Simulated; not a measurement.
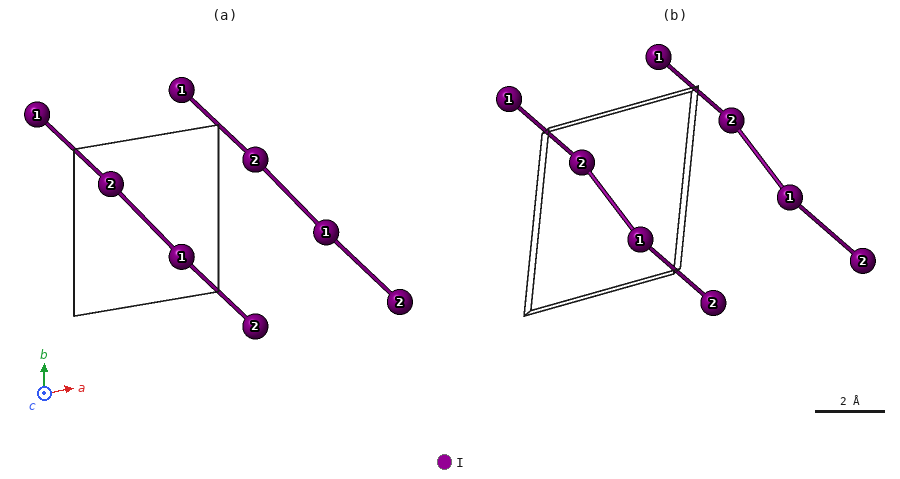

The structure of solid I (built on the random type) before (left) and after (right) a relaxation, at one scale.

A ball-and-stick model of the cell of the calculation, repeated 2 × 1 × 1 with one cell outlined, seen along the c axis.

Case: random cell without symmetry.

The calculation used DFT PBE, scalar-relativistic, plane waves, PAW. Set-up: plane-wave cutoff 420 eV; k-point mesh 14 × 12 × 12; occupations gaussian; smearing width 0.1 eV; no spin polarisation; cell and atoms relaxed; force threshold 0.01 eV/Å; at most 80 steps.

Question: What changed between the two?

Answer: The run was cut off at its time limit before the relaxation converged, so the last structure is only a point on the way. The energy falls by 93.9 meV per cell of the calculation in 14 accepted moves (15 points after the start). Largest force component: 0.053 eV/Å at the start, 0.0088 eV/Å at the end. Pressure: 0.14 GPa at the start and −0.02 GPa at the end. The line search rejected the trial step at point 6 of the run. The largest moves relative to the cell, 0.33 Å, are those of I1 and I2. I1 goes roughly along [−1 0 3]. The volume changes by +8.2 %, with a 4.495 → 4.794 Å (+6.7 %), b 5.086 → 5.597 Å (+10.0 %), c 5.228 → 5.244 Å (+0.3 %), α 73.7° → 71.7°, β 72.7° → 68.9°, γ 76.3° → 65.1°. Some distances before and after: I1–I2 2.973 → 2.927 Å. Bond angles that change, for instance: I2–I1–I2 173.7° → 147.3°. The space group stays P-1 (No. 2).

The PBE cell relaxation behind this (2 atoms in its input) was stopped at its time limit after 38 min of wall time on one thread (processor not recorded). The program was a development build.
